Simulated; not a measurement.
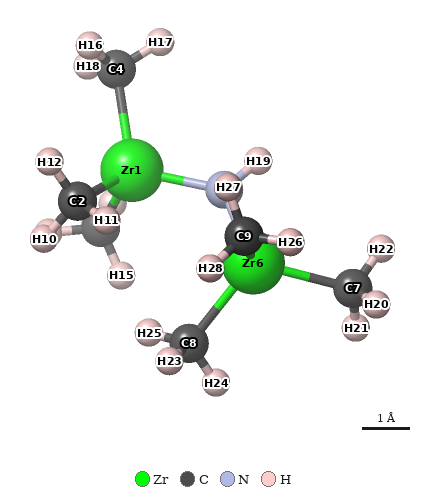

Fig. 1: The structure (ball-and-stick view, seen at a tilt; atoms are numbered from 1 in the order of the input). Sticks mark near contacts. Bond lengths as drawn: C–H 1.11 to 1.12 Å, C–Zr 2.23 Å, H–N 1.04 Å and N–Zr 2.04 Å.

**C6H19NZr2: one change and its effect**

System: C6H19NZr2 ([(Me)3Zr]2NH), charge +1, multiplicity 2.
Method of run 1: UKS PBE-D4/def2-TZVP.

The geometry comes from this level: PBE-D4/def2-SVP. Text and figures count atoms from 1; the logs count them from 0 in places.

**Input file, run 1**
```yaml
crystal:
  periodic: [false, false, false]
  atoms:
    - {symbol: Zr, position_ang: [-1.133644, 0.142749, -1.420734]}
    - {symbol: C, position_ang: [-2.227519, -1.100943, 0.068030]}
    - {symbol: C, position_ang: [-0.199295, -1.228625, -2.916267]}
    - {symbol: C, position_ang: [-2.483246, 1.541252, -2.512691]}
    - {symbol: N, position_ang: [0.344390, 1.122703, -0.406569]}
    - {symbol: Zr, position_ang: [1.266072, 0.364339, 1.253372]}
    - {symbol: C, position_ang: [3.240790, 1.341370, 1.602727]}
    - {symbol: C, position_ang: [1.503137, -1.828219, 0.937161]}
    - {symbol: C, position_ang: [-0.028649, 0.681677, 3.044248]}
    - {symbol: H, position_ang: [-2.128280, -2.175133, -0.214002]}
    - {symbol: H, position_ang: [-1.866306, -1.000285, 1.116115]}
    - {symbol: H, position_ang: [-3.314001, -0.851420, 0.068776]}
    - {symbol: H, position_ang: [-0.919538, -2.040788, -3.176553]}
    - {symbol: H, position_ang: [0.033176, -0.680742, -3.859656]}
    - {symbol: H, position_ang: [0.741930, -1.712322, -2.573144]}
    - {symbol: H, position_ang: [-3.496303, 1.560948, -2.048716]}
    - {symbol: H, position_ang: [-2.114844, 2.590613, -2.553257]}
    - {symbol: H, position_ang: [-2.605372, 1.192695, -3.565006]}
    - {symbol: H, position_ang: [0.635933, 2.058717, -0.739202]}
    - {symbol: H, position_ang: [3.440018, 1.417850, 2.697545]}
    - {symbol: H, position_ang: [4.068927, 0.746318, 1.152493]}
    - {symbol: H, position_ang: [3.304536, 2.371823, 1.184601]}
    - {symbol: H, position_ang: [1.072103, -2.381708, 1.803211]}
    - {symbol: H, position_ang: [2.586108, -2.086835, 0.877037]}
    - {symbol: H, position_ang: [1.017291, -2.223683, 0.017598]}
    - {symbol: H, position_ang: [0.542310, 1.237078, 3.825047]}
    - {symbol: H, position_ang: [-0.968115, 1.243447, 2.853425]}
    - {symbol: H, position_ang: [-0.311600, -0.302847, 3.484401]}
basis:
  gaussian: {orbitals: def2-TZVP, initial_orbitals: start.molden}
total_charge: 1
magnetization: {spin_polarized: true, initial_magnetization: 1}
hamiltonian: {xc: pbe, dispersion: d4}
scf: {omitted_lower_state_checks: [starts]}
output: {orbitals: {seedname: orbitals}}
```

Launched with:
```bash
dft run in.yaml --threads 4 --pin off --events-out ev --progress --plain --max-ram 6963MiB
```

Hardware: 4 threads of Arm Neoverse V2, 23 GiB of memory available, shared host.

**Output (run 1)**
```
Functional definition: PBE
  parameter kappa = 0.804
  parameter beta = 0.06672455060314922
  exchange = pbe_x(kappa = kappa, mu = beta*pi^2/3)
  correlation = pbe_c(beta = beta)
these checks for a lower state are left out or cut short: starts
2713 factors; their error is unknown
mean field evaluation 1: about -10569.4086 eV, gradient 8.1e0 eV
mean field evaluation 2: about -10569.6613 eV, gradient 3.2e-1 eV
mean field evaluation 4: about -10569.6039 eV, gradient 9.0e-2 eV
mean field evaluation 8: about -10569.6040 eV, gradient 9.1e-5 eV
mean field -10569.60396679 eV, -388.4257814445 hartree, gradient 1.3e-5 eV, S^2 0.752264; 0 other end points of the search recorded, 0 dependent functions left out
reference -10569.60404920 eV, -388.4257844730 hartree; 43, 42 occupied and 368, 369 virtual orbitals, 2713 factors
Total energy: -10570.28985774 eV, -388.4509874720 hartree
Checks for a lower state left out: starts
```

For run 2 the input was changed thus:
```diff
-total_charge: 1
+total_charge: -1
```

Predict how the results change.

The total energies belong to different systems, so their difference says nothing on which is more stable or more accurate. The HOMO goes from −9.98 to 2.07 eV. The LUMO goes from −9.96 to 2.25 eV. On the same kind of shared host run 2 took about 2.4 times as long.

**Output (run 2)**
```
Functional definition: PBE
  parameter kappa = 0.804
  parameter beta = 0.06672455060314922
  exchange = pbe_x(kappa = kappa, mu = beta*pi^2/3)
  correlation = pbe_c(beta = beta)
these checks for a lower state are left out or cut short: starts
2713 factors; their error is unknown
mean field evaluation 1: about -10577.3315 eV, gradient 8.1e0 eV
mean field evaluation 2: about -10577.5805 eV, gradient 2.9e-1 eV
mean field evaluation 4: about -10577.5279 eV, gradient 5.9e-2 eV
mean field evaluation 8: about -10577.5280 eV, gradient 8.2e-5 eV
mean field evaluation 16: about -10577.5280 eV, gradient 7.6e-6 eV
mean field -10577.52796283 eV, -388.7169829281 hartree, gradient 7.6e-6 eV, S^2 0.752835; 0 other end points of the search recorded, 0 dependent functions left out
reference -10577.52809328 eV, -388.7169877218 hartree; 44, 43 occupied and 367, 368 virtual orbitals, 2713 factors
Total energy: -10578.31325310 eV, -388.7458418133 hartree
Checks for a lower state left out: starts
```

**The two runs side by side**

```csv
quantity,run 1,run 2
outcome,converged,converged
total energy (hartree),−388.450987,−388.745842
HOMO (eV),−9.98,2.07
LUMO (eV),−9.96,2.25
⟨S²⟩,0.752,0.753
basis functions,411,411
wall time (shared host),24 s,57 s
```

For run 2: The highest filled orbital lies above zero: either the extra electron isn't bound at this level, or the self-interaction error of the functional lifts the level.
